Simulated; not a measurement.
```sh
dft run in.yaml --threads 2 --pin off --events-out ev --progress --plain --max-ram 4352MiB
```

```yaml
crystal:
  periodic: [false, false, false]
  atoms:
    - {symbol: F, position_ang: [2.523056, 0.072941, 1.066742]}
    - {symbol: C, position_ang: [0.881986, -0.834388, -0.763918]}
    - {symbol: Al, position_ang: [-0.768003, -0.462377, -0.164390]}
    - {symbol: Cl, position_ang: [-2.174538, 1.151085, 0.161185]}
    - {symbol: H, position_ang: [1.209235, -1.822994, -1.103158]}
    - {symbol: H, position_ang: [1.820737, -0.303913, 0.392960]}
basis:
  gaussian: {orbitals: "def2-TZVPPD.json"}
total_charge: -1
hamiltonian: {xc: pbe, dispersion: d4}
```

What structure does this define?

It has 6 atoms: 1 carbon, 2 hydrogen, 1 aluminium, 1 chlorine and 1 fluorine (CH₂AlClF⁻). Judged by distances it falls into 2 fragments: HF, CHAlCl. This geometry has C1 symmetry. Coordination: 1 C bent; 1 Al bent.

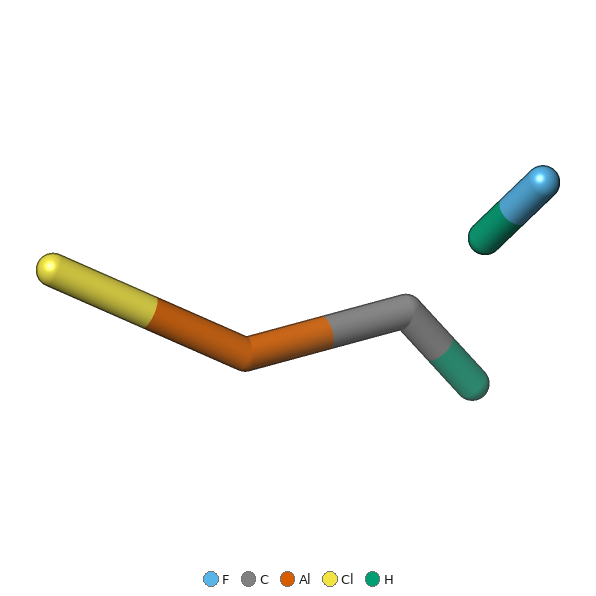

Run time: the PBE-D4/def2-TZVPPD run behind this (6 atoms in its input) took 2.5 s of wall time on 2 threads of Intel Xeon Platinum 8375C. The host was shared, so the time is rough. The program was a development build.
